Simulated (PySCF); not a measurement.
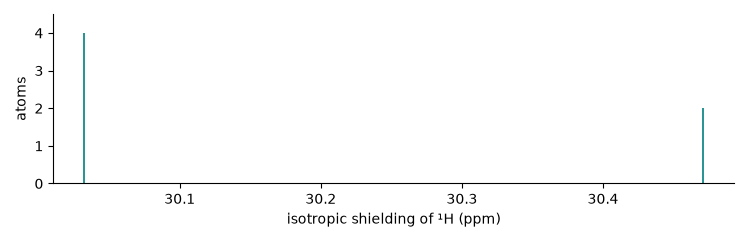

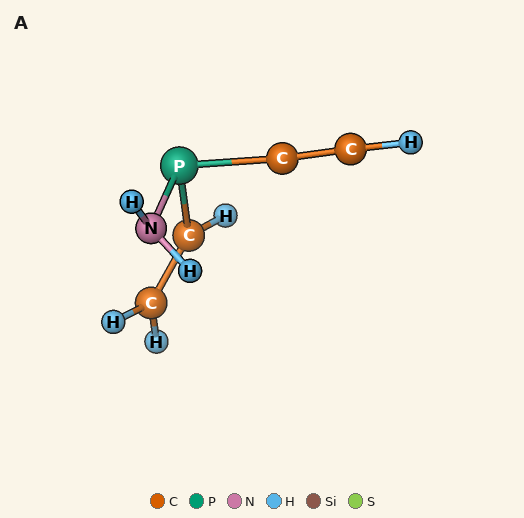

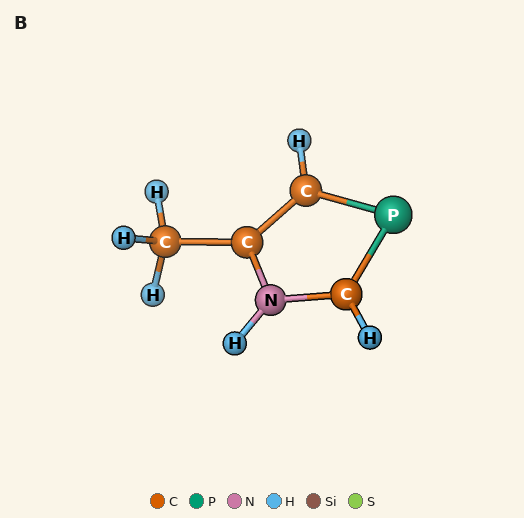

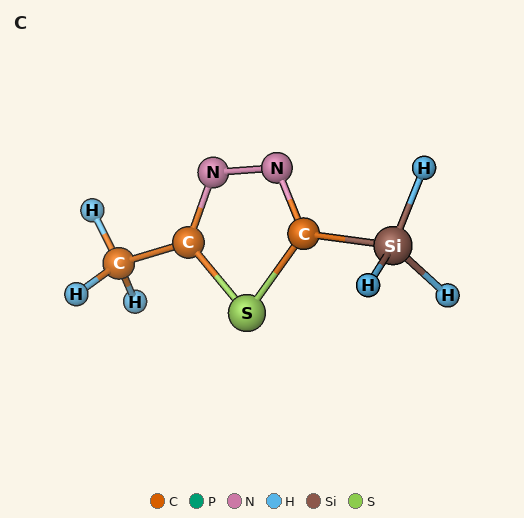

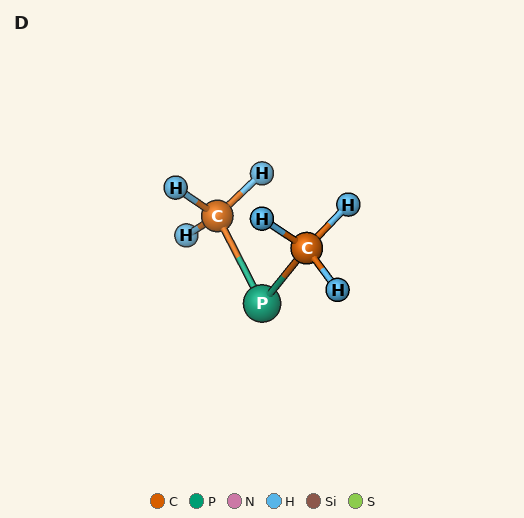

The sticks are computed shieldings of one of the molecules, for one fixed geometry (GFN2-xTB) with near-equal lines merged to their mean. Low shielding means a high chemical shift. Method: GIAO PBE0/pcSseg-1 NMR shielding, non-relativistic, gas phase (PySCF 2.14.0).

Question: Match the spectrum to a structure.

Answer: D, `C[P-]C`. Its 6 H atoms give lines at 30.03 (4 atoms), 30.47 (2 atoms) ppm.

The geometry is semi-empirical. Around P, Si such bond lengths and angles can be off by a tenth of an ångström or more and by several degrees, and values that hang on the shape move with them.

Cost: 4 timed runs behind this (PBE0/pcSseg-1 NMR shielding; inputs of 9 to 13 atoms) needed 12 to 51 s of wall time each, on one thread (processor not recorded).
